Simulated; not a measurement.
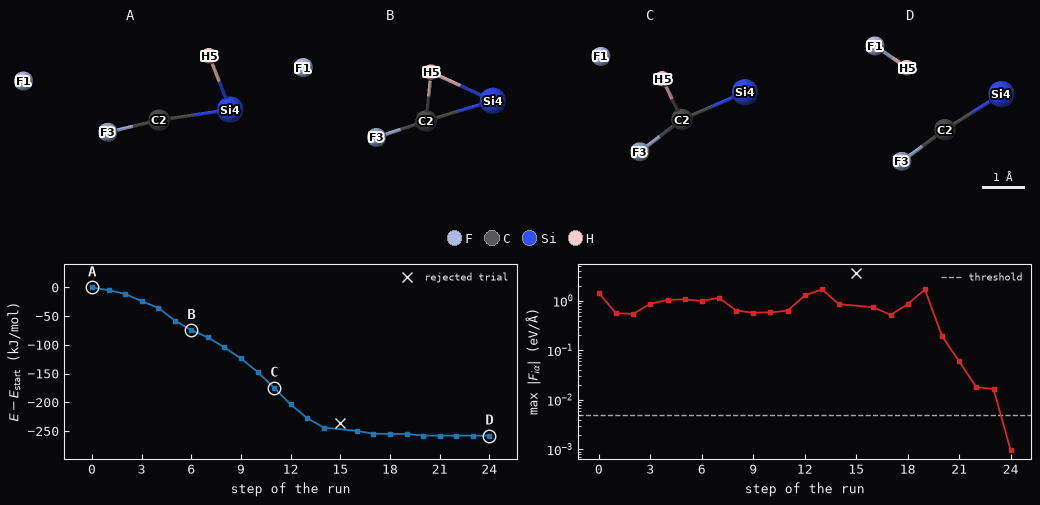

Frames of a relaxation of CHF₂Si (charge −1), marked on the history of the run. A ball-and-stick model, seen at a tilt.



All numbers below come from an electronic-structure code, RKS PBE0-D4/def2-TZVPD. Set-up: force threshold 0.005 eV/Å; at most 200 steps.

**What happens along the run?**

Over 23 accepted moves (24 points after the start) the energy falls by 257.8 kJ/mol. Largest force component: 1.4 eV/Å at the start, 0.00096 eV/Å at the end. The line search rejected the trial step at point 15 of the run, counted from 0. The atom that moves furthest after the best rigid fit is H5 (1.99 Å). Largest moves by element: H 1.99 Å, F 1.94 Å, Si 0.47 Å, C 0.30 Å. Near-neighbour distances that change, for instance: F1–H5 4.479 → 0.976 Å, Si4–H5 1.553 → 2.392 Å, C2–Si4 1.718 → 1.642 Å, C2–F3 1.265 → 1.328 Å. New bonds form, among them: F1–H5 (4.48 → 0.98 Å). Bonds break, among them: Si4–H5 (1.55 → 2.39 Å). Cost: 93 s on 2 threads of Arm Neoverse V1 (shared host). From step 0 to 6: H5 moves most (1.00 Å), energy −74.3 kJ/mol. From step 6 to 11: F1 moves most (0.90 Å), energy −100.3 kJ/mol. From step 11 to 24: H5 moves most (0.51 Å), energy −83.2 kJ/mol.

Limits of the set-up: the start holds two separate molecules, 2.5 Å apart at their closest, whose relative position is a soft coordinate.
